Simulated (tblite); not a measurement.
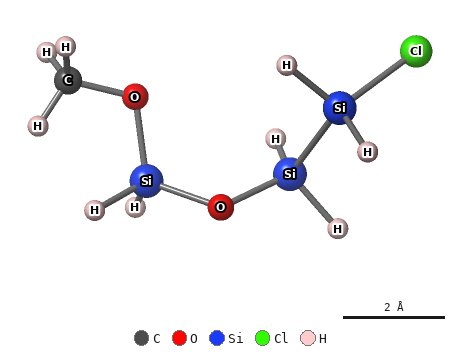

CH9ClO2Si3, before the relaxation. A ball-and-stick model, seen at a tilt.

Theory: GFN2-xTB geometry optimisation, gas phase (tblite).

```xyz
16

C     2.6946    0.9422    0.5620
O     1.4385    0.3031    0.6000
Si    1.1759   -0.6169   -0.8016
O    -0.4395   -0.5620   -1.3722
Si   -1.5862   -1.1409   -0.2370
Si   -2.8459    0.6317    0.3268
Cl   -4.1084    0.2054    1.9191
H     3.1971    0.7880   -0.4189
H     2.5715    2.0414    0.7223
H     3.3171    0.5648    1.3948
H     1.9679    0.0261   -1.8731
H     1.6762   -1.9908   -0.6484
H    -1.0091   -1.8014    0.9260
H    -2.4954   -2.0745   -0.9225
H    -1.9152    1.7278    0.6487
H    -3.6466    0.9649   -0.8374
```

### What does the optimiser find from here?

After 234 geometry steps the energy has fallen by 1.160 eV. H16 moves most after the best rigid fit: 2.35 Å. Largest moves by element: H 2.35 Å, O 1.31 Å, Cl 1.07 Å, Si 1.00 Å, C 0.89 Å. Some distances before and after: Si3–O4 1.714 → 1.609 Å, O4–Si5 1.714 → 1.631 Å, O2–Si3 1.697 → 1.624 Å, Si5–Si6 2.247 → 2.306 Å. Among the angles between lasting bonds that change: Si3–O4–Si5 113.5° → 144.7°, C1–O2–Si3 111.2° → 127.9°, O4–Si5–H13 114.6° → 103.1°. Among other motions, groups turn about O4–Si5 by about 115°, C1–O2 by about 60°, Si3–O4 by about 60°. Cost: 4 s on 1 thread of Intel(R) Xeon(R) Platinum 8259CL CPU @ 2.50GHz, with other jobs on the host.

Final geometry:

```xyz
16

C     1.9918    1.4096    0.2798
O     1.0544    0.4115    0.0106
Si    1.3019   -1.0215   -0.7133
O    -0.1690   -1.6737   -0.7283
Si   -1.7404   -1.4244   -0.3692
Si   -1.9099    0.6244    0.6744
Cl   -3.8657    0.9341    1.1807
H     2.3952    1.8218   -0.6481
H     1.4899    2.1998    0.8382
H     2.8208    1.0172    0.8730
H     1.7388   -0.8597   -2.0962
H     2.1609   -1.8891    0.0855
H    -2.0848   -2.5963    0.4468
H    -2.4192   -1.5378   -1.6681
H    -1.1972    0.7833    1.9491
H    -1.5750    1.8096   -0.1263
```

The end point in the same view:

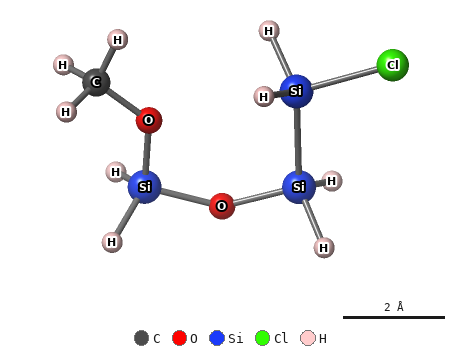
